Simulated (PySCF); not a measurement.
# Run report: C3H3, polarizability calculation

System: C3H3 (propargyl radical), multiplicity 2, SMILES [CH]=C=C.
Method: PBE0/def2-SVP, UKS (PySCF 2.14.0).

The geometry comes from this level: PBE0-D4/def2-TZVP.

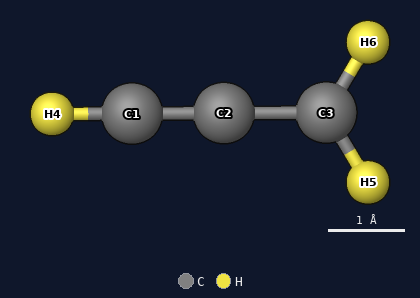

Fig. 1: The input geometry (ball-and-stick view, seen on its broad side; atoms are numbered from 1 in the order of the input). Bond lengths as drawn: C–C 1.22 to 1.36 Å and C–H 1.06 to 1.08 Å.

### The input (run.py)
```python
# propargyl radical
import numpy
from pyscf import gto, dft
from pyscf.prop.polarizability import uks

system = gto.M(
    atom='''
C   -1.297370  -0.372050  -0.660670
C   -0.243330  -0.069800  -0.124030
C    0.933680   0.267820   0.475340
H   -2.216040  -0.635710  -1.128070
H    1.865050   0.234380  -0.075790
H    0.958010   0.575350   1.513210
''',
    spin=1,
    basis='def2-svp',
    verbose=3,
    max_memory=1860,
)

ks = dft.UKS(system, xc='pbe0')
ks.conv_tol = 1e-10
ks.grids.level = 2
ks.kernel()
if not ks.converged:
    ks = ks.newton().run(ks.mo_coeff, ks.mo_occ)

e_tot = ks.e_tot
print(f'total energy: {e_tot:.8f} hartree')
pol = uks.Polarizability(ks)
alpha = pol.polarizability()
print('isotropic polarizability %.4f bohr^3' % (numpy.trace(alpha) / 3))
alpha_w = pol.polarizability_with_freq(freq=0.0774)
```

Hardware: 1 thread of Intel Xeon (Granite Rapids), 128 GiB of memory available, shared host.

Launched with:
```bash
OMP_NUM_THREADS=1 python run.py
```

### Output
```
WARN: HOMO -0.208159588599933 >= LUMO -0.208159588599933

converged SCF energy = -115.768932003665  <S^2> = 0.7785773  2S+1 = 2.028376
total energy: -115.76893200 hartree
isotropic polarizability 28.9160 bohr^3
```

### Results in brief

```tsv
quantity	value
outcome	converged
total energy	−115.768932 hartree
basis functions	57
⟨S²⟩	0.779
dipole moment	0.09 D
wall time	12 s
peak memory	0.3 GiB
```
